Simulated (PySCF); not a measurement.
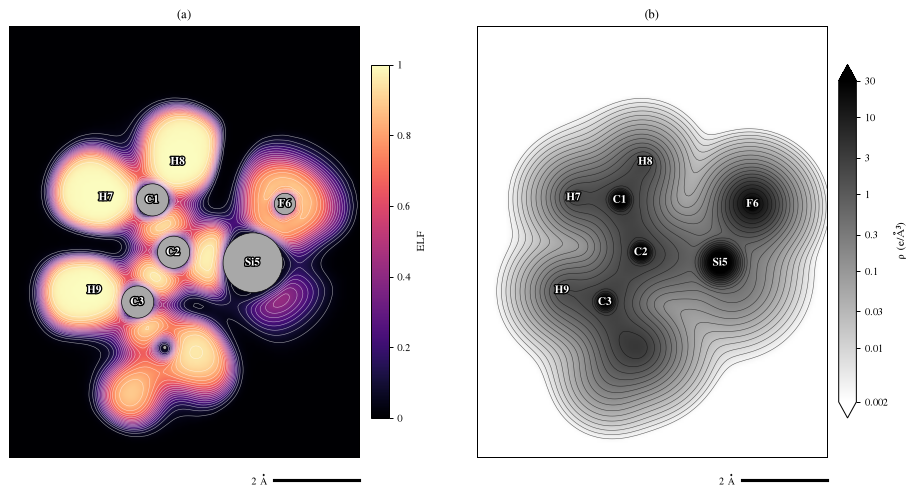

Figure. C$_{3}$H$_{6}$FNSi (SMILES [H]/N=C/C(=C)[SiH2]F). (a) ELF; (b) electron density on the plane of atoms C2, C1 and H8. Grey discs cover the atomic cores in the ELF map.

Geometry: GFN2-xTB, normal-mode sample at 300 K.

Computed with PBE0/pcSseg-1, SCF density, gas phase, non-relativistic in PySCF.

```yaml
atoms:
  - { symbol: C, position_ang: [-0.8214, -1.5002, -0.2992] }
  - { symbol: C, position_ang: [-0.0921, -0.4055, -0.1485] }
  - { symbol: C, position_ang: [1.3501, -0.4287, -0.2229] }
  - { symbol: N, position_ang: [1.8762, 0.7117, -0.2844] }
  - { symbol: Si, position_ang: [-0.9438, 1.2614, -0.0300] }
  - { symbol: F, position_ang: [-2.4992, 1.1161, -0.1970] }
  - { symbol: H, position_ang: [-0.2468, -2.4361, -0.3625] }
  - { symbol: H, position_ang: [-1.8889, -1.5207, -0.3454] }
  - { symbol: H, position_ang: [1.7079, -1.4127, -0.4230] }
  - { symbol: H, position_ang: [2.8915, 0.7266, -0.5655] }
  - { symbol: H, position_ang: [-0.7389, 1.7900, 1.2540] }
  - { symbol: H, position_ang: [-0.6106, 2.0478, -1.2381] }
```

What do the fields say about this system?

Answer.
- Atoms in the plane: C, Si, F and H.
- C–C (1.32 Å): ρ is about 2.3 e/Å³ halfway; the ELF peaks at about 0.95 between the atoms: a short, multiple covalent bond.
- Si–F (1.57 Å): ρ at the midpoint is about 1.2 e/Å³; the ELF peaks at about 0.85 in the valence shell of F, 0.6 Å from its nucleus, and is about 0.50 at the midpoint.
- C–Si (1.88 Å): ρ at the midpoint is about 0.97 e/Å³; the ELF peaks at about 1 between the atoms, as expected for a shared electron pair.
- C–C (1.44 Å): ρ is about 1.9 e/Å³ halfway; the ELF peaks at about 0.95 between the atoms: localised, covalent bonding.
- C–H (1.07 Å): ρ is about 2.1 e/Å³ halfway; the ELF climbs to about 1 towards the hydrogen, as it does in any bond to H (a covalent bond by its length).
- The ELF also peaks beside N4 and F6, away from the bonds: lone-pair regions.

Run time: the PBE0/pcSseg-1 NMR shielding run behind this (12 atoms in its input) took 31 s of wall time on one thread of Arm Neoverse N1, with a peak memory of 0.68 GiB. The host was shared with other jobs, which can slow a run.
